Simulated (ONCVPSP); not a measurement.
**Nd: pseudopotential generation**

- system: neodymium (Nd, Z = 60), core [Kr], reference valence 4d10 4f4 5s2 5p6 6s1.75 6p0.25, valence charge 24.
- method: ONCV potential, PBE, scalar-relativistic, made with ONCVPSP 4.0.1

## Input file
```
# ATOM AND REFERENCE CONFIGURATION
# atsym  z   nc   nv     iexc    psfile
  Nd 60.00    8    6        4      upf
#
#   n    l    f
    1    0    2.00
    2    0    2.00
    2    1    6.00
    3    0    2.00
    3    1    6.00
    3    2   10.00
    4    0    2.00
    4    1    6.00
    4    2   10.00
    4    3    4.00
    5    0    2.00
    5    1    6.00
    6    0    1.75
    6    1    0.25
#
# PSEUDOPOTENTIAL AND OPTIMIZATION
# lmax
    3
#
#   l,   rc,      ep,       ncon, nbas, qcut
    0    3.14    0.00    5   10    6.60
    1    4.34    0.00    5    9    4.40
    2    1.54    0.00    4    8   16.00
    3    1.46    0.00    3    8   18.30
#
# LOCAL POTENTIAL
# lloc, lpopt,  rc(5),   dvloc0
    4    3    1.40    0.00
#
# VANDERBILT-KLEINMAN-BYLANDER PROJECTORs
# l, nproj, debl
    0    2    1.40
    1    2    3.30
    2    2    2.20
    3    2    1.60
#
# MODEL CORE CHARGE
# icmod, fcfact, rcfact
    1    0.65    0.00
#
# LOG DERIVATIVE ANALYSIS
# epsh1, epsh2, depsh
   -6.00    5.00    0.04
#
# OUTPUT GRID
# rlmax, drl
    6.00    0.01
#
# TEST CONFIGURATIONS
# ncnf
    4
# nvcnf
#   n    l    f
    6
    4    2   10.00
    4    3    4.00
    5    0    2.00
    5    1    6.00
    6    0    2.00
    6    1    0.00
#
    6
    4    2   10.00
    4    3    4.00
    5    0    2.00
    5    1    6.00
    6    0    1.00
    6    1    0.00
#
    6
    4    2   10.00
    4    3    4.00
    5    0    2.00
    5    1    6.00
    6    0    0.00
    6    1    0.00
#
    7
    4    2   10.00
    4    3    4.00
    5    0    2.00
    5    1    6.00
    6    0    0.00
    6    1    0.00
    5    2    1.00
#
```

Hardware: 1 CPU thread, shared host.

Command:
```bash
oncvpsp.x < Nd.dat > Nd.out
```

## Log (extracts)
```
ONCVPSP  (Optimized Norm-Conservinng Vanderbilt PSeudopotential)
scalar-relativistic version 4.0.1

#   n    l    f        energy (Ha)
    1    0    2.00    -1.5950709E+03
    2    0    2.00    -2.5800031E+02
    2    1    6.00    -2.3062606E+02
    3    0    2.00    -5.5982774E+01
    3    1    6.00    -4.7351030E+01
    3    2   10.00    -3.5381629E+01
    4    0    2.00    -1.1141840E+01
    4    1    6.00    -8.3153582E+00
    4    2   10.00    -4.2988583E+00
    4    3    4.00    -7.5590690E-02
    5    0    2.00    -1.4987194E+00
    5    1    6.00    -8.2336676E-01
    6    0    1.75    -1.3523955E-01
    6    1    0.25    -5.0764637E-02

Reference configufation results
  iterations    37
  all-electron total energy (Ha)   -9.62396367D+03

Begin loop to  construct optimized pseudo wave functions
and semi-local pseudopoentials for all angular momenta

Calculating optimized projector #   1

 for l=   0

    Fraction of norm inside rc  0.995239
    Optimizing pswf for qcut=   6.60 a_B^-1,  ecut=  21.80 Ha
    Residual kinetic energy error=  1.07D-10 Ha

    Energy error per electron        Cutoff
         Ha          eV             Ha
         0.01000     0.27211        7.90
         0.00100     0.02721       10.72
         0.00010     0.00272       13.11
         0.00001     0.00027       15.18

Calculating optimized projector #   2

 for l=   0

    Fraction of norm inside rc  0.199346
    Optimizing pswf for qcut=   6.60 a_B^-1,  ecut=  21.80 Ha
    Residual kinetic energy error=  7.40D-11 Ha

    Energy error per electron        Cutoff
         Ha          eV             Ha
         0.01000     0.27211        3.96
         0.00100     0.02721        8.55
         0.00010     0.00272       11.38
         0.00001     0.00027       13.86

Calculating optimized projector #   1

 for l=   1

    Fraction of norm inside rc  0.998358
    Optimizing pswf for qcut=   4.40 a_B^-1,  ecut=   9.66 Ha
    Residual kinetic energy error=  3.16D-10 Ha

    Energy error per electron        Cutoff
         Ha          eV             Ha
         0.01000     0.27211        3.87
         0.00100     0.02721        5.09
         0.00010     0.00272        6.20
         0.00001     0.00027        7.00

Calculating optimized projector #   2

 for l=   1

    Fraction of norm inside rc  0.222491
    Optimizing pswf for qcut=   4.40 a_B^-1,  ecut=   9.66 Ha
    Residual kinetic energy error=  1.37D-09 Ha

    Energy error per electron        Cutoff
         Ha          eV             Ha
         0.01000     0.27211        2.66
         0.00100     0.02721        4.28
         0.00010     0.00272        5.60
         0.00001     0.00027        6.70

WARNING wellstate: moderately localized bound state found for n= 5 l=  2
WARNING scattering state with energy  0.05000000
WARNING will be used for the first projector

   Wellstate for l =  2  n =  5
     eigenvalue =   0.0500
     asymptotic potential =   0.5500
     half-point radius =  3.2449

Calculating optimized projector #   1

 for l=   2

    Fraction of norm inside rc  0.991894
    Optimizing pswf for qcut=  16.00 a_B^-1,  ecut= 128.02 Ha
    Residual kinetic energy error=  7.61D-10 Ha
 ERROR pspot:  first pseudo wave function has node,          program will stop
 ERROR pspot: try changing psp parameters for this l
```

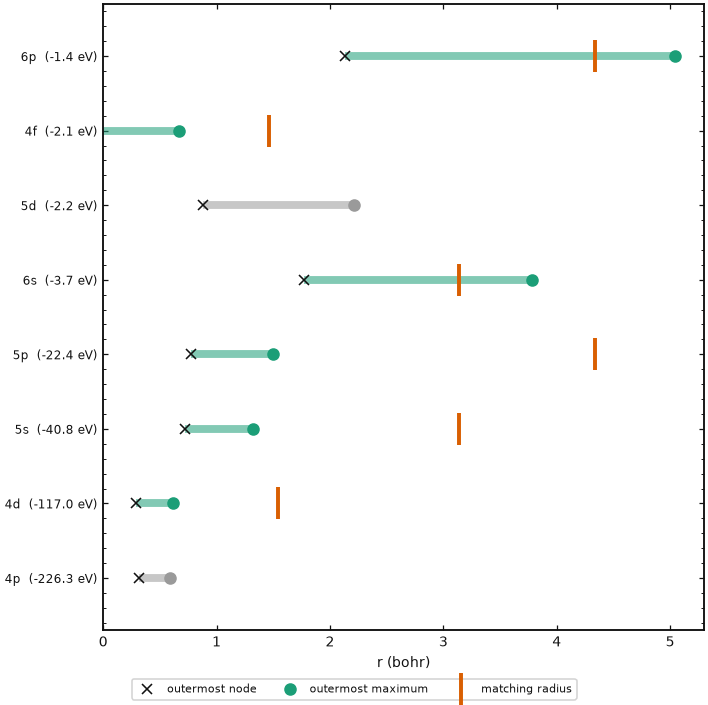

Figure 1. Outer shells of the all-electron reference atom: each bar runs from the outermost node (or the nucleus) to the outermost maximum of u(r); the tick is the radius chosen for the pseudo-wave. Shells without a tick have no pseudo-wave of their own. Levels, nodes and maxima are from ld1.x, scalar-relativistic.

- Radii against the shells: 4d: 1.54 bohr, outside the maximum; 5s: 3.14 bohr, outside the maximum; 5p: 4.34 bohr, outside the maximum; 6s: 3.14 bohr, between node and maximum; 4f: 1.46 bohr, outside the maximum; 6p: 4.34 bohr, between node and maximum.

## Outcome

- outcome: ended with an error
- wall time: 1.2 s

## What went wrong

The generator stopped with the message “ERROR pspot: first pseudo wave function has node, program will stop”. In words: the optimised pseudo-wave of the first projector has a node, so the radial equation cannot be inverted for a potential. It was at work on the d channel when it stopped.
